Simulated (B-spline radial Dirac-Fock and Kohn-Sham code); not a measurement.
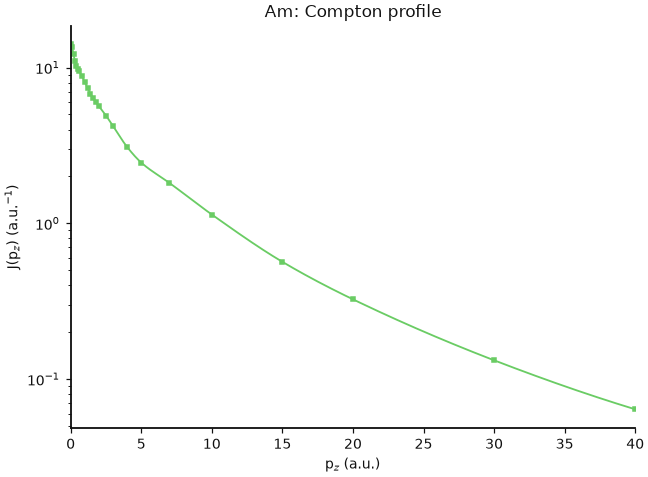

Figure. The total Compton profile J(pz). It refers to atomic Am in the configuration [Rn] 5f7 7s2. Computed with a radial B-spline solver: the impulse approximation on the Dirac–Fock momentum density (average of configuration).

J(0) = 14.1 a.u.⁻¹; the profile falls to half at pz ≈ 1.3 a.u. and is 5.65 at 2 a.u. and 3.09 at 4 a.u. Its area over all pz is the number of electrons, 95.
